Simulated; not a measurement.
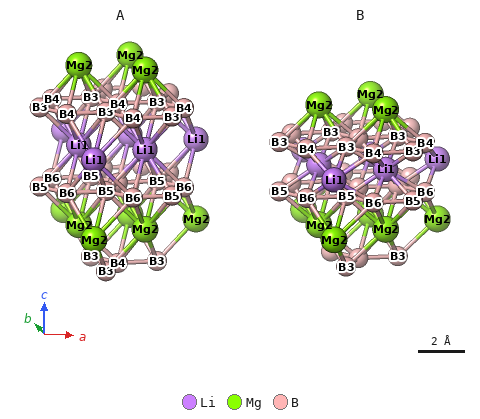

Two geometries of solid LiMgB$_{4}$ (a generated structure, set up in P6/mmm) (coarse preliminary run), drawn at one scale. One is the start of a relaxation, the other its converged end. The picture is a ball-and-stick view of the atoms within 4.2 Å of the atom that moves most (axes of the cell of the calculation), seen slightly off an axis.

These are results of DFT PBE, scalar-relativistic, plane waves, PAW, not measurements. (plane-wave cutoff 420 eV; k-point mesh 6 × 6 × 4; occupations gaussian; smearing width 0.1 eV; no spin polarisation; cell and atoms relaxed; force threshold 0.04 eV/Å; at most 70 steps)

**Which of the two is the end point?**

Structure A is the relaxed one. After 10 accepted moves (14 points after the start) the energy has fallen by 203 meV per atom. The largest force component goes from 0.072 to 0.00034 eV/Å. The pressure goes from 24.81 to −0.02 GPa. The line search rejected the trial step at point 10 of the run, counted from 0. At 3 points the geometry stayed and the basis and grid were re-selected for the new cell (energy shift of 16.6 meV per atom at most each time). The largest moves relative to the cell, 0.30 Å, are those of B3, B4, B5 and B6. B6 goes along −c. Li and Mg stay in place. The drawn cell changes as follows: a = b 3.052 → 3.020 Å (−1.1 %), c 5.350 → 7.115 Å (+33.0 %); the volume changes by +30.2 %. Among the contacts that change: B3–B5 2.200 → 3.535 Å, Li1–Mg2 2.675 → 3.558 Å, Li1–B3 2.077 → 2.483 Å, Mg2–B3 2.363 → 2.499 Å. The space group stays P6/mmm (No. 191).

Timing: the PBE cell relaxation behind this (6 atoms in its input) needed 25 s (wall time) on one thread of Arm Neoverse V1, with a peak memory of 0.32 GiB. Launch command: `dft run input.yaml --threads 1 --pin off --max-ram 2048MiB --backend cpu --events-out ev --progress --plain --runs-dir out`. The host was shared, so the time is rough. The program was a development build.
